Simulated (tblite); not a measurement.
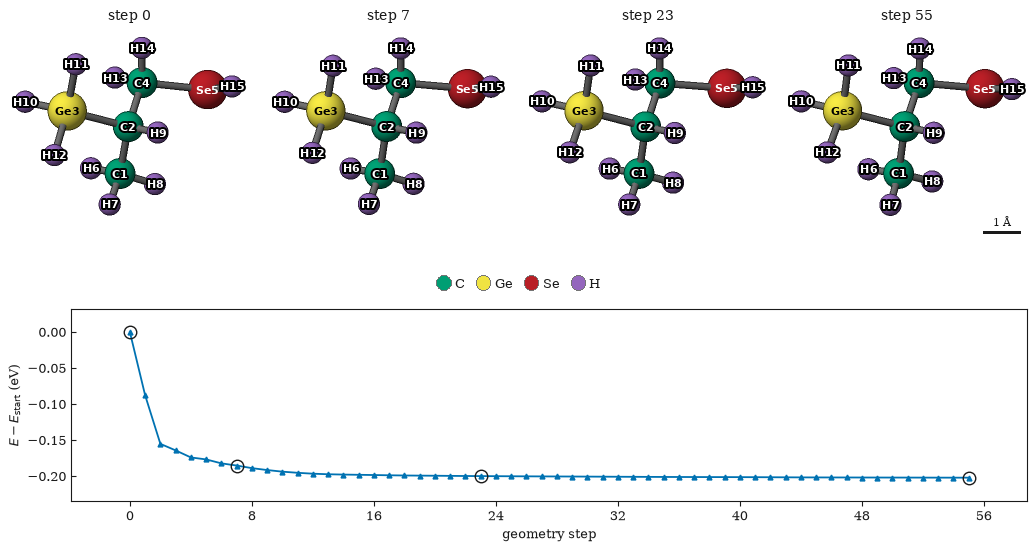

Frames of a relaxation of C3H10GeSe, marked on the history of the run. Style: ball-and-stick. Shown at a tilt.

The calculation used tblite 0.8.0, GFN2-xTB geometry optimisation, gas phase. 

Q: Describe the path.

A: H15 moves most after the best rigid fit: 0.20 Å. By element the largest moves are H 0.20 Å, C 0.05 Å, Ge 0.05 Å, Se 0.03 Å. Near-neighbour distances that change, for instance: Se5–H15 1.547 → 1.447 Å, Ge3–H12 1.546 → 1.495 Å, Ge3–H11 1.546 → 1.497 Å, Ge3–H10 1.542 → 1.495 Å. Bond angles that change, for instance: Se5–C4–H13 108.5° → 104.3°, C4–Se5–H15 91.2° → 94.8°, H10–Ge3–H11 110.0° → 107.6°. Over 55 geometry steps the energy falls by 0.202 eV. The run took 0.31 s on 1 thread of Arm Neoverse V1, with other jobs on the host. From step 0 to 7: H10 moves most (0.07 Å), energy −0.185 eV. From step 7 to 23: H15 moves most (0.09 Å), energy −0.015 eV. From step 23 to 55: H15 moves most (0.08 Å), energy −0.002 eV.

```json
{"step": "0", "E − E(0), eV": "0.0000"}
{"step": "1", "E − E(0), eV": "-0.0876"}
{"step": "2", "E − E(0), eV": "-0.1550"}
{"step": "3", "E − E(0), eV": "-0.1641"}
{"step": "4", "E − E(0), eV": "-0.1739"}
{"step": "5", "E − E(0), eV": "-0.1766"}
{"step": "6", "E − E(0), eV": "-0.1821"}
{"step": "7", "E − E(0), eV": "-0.1851"}
{"step": "8", "E − E(0), eV": "-0.1887"}
{"step": "9", "E − E(0), eV": "-0.1914"}
{"step": "10", "E − E(0), eV": "-0.1936"}
{"step": "12", "E − E(0), eV": "-0.1964"}
{"step": "15", "E − E(0), eV": "-0.1979"}
{"step": "17", "E − E(0), eV": "-0.1986"}
{"step": "19", "E − E(0), eV": "-0.1991"}
{"step": "22", "E − E(0), eV": "-0.1996"}
{"step": "24", "E − E(0), eV": "-0.1999"}
{"step": "27", "E − E(0), eV": "-0.2002"}
{"step": "29", "E − E(0), eV": "-0.2004"}
{"step": "31", "E − E(0), eV": "-0.2006"}
{"step": "34", "E − E(0), eV": "-0.2009"}
{"step": "36", "E − E(0), eV": "-0.2010"}
{"step": "38", "E − E(0), eV": "-0.2011"}
{"step": "41", "E − E(0), eV": "-0.2013"}
{"step": "43", "E − E(0), eV": "-0.2015"}
{"step": "46", "E − E(0), eV": "-0.2016"}
{"step": "48", "E − E(0), eV": "-0.2017"}
{"step": "50", "E − E(0), eV": "-0.2018"}
{"step": "53", "E − E(0), eV": "-0.2019"}
{"step": "55", "E − E(0), eV": "-0.2019"}
```
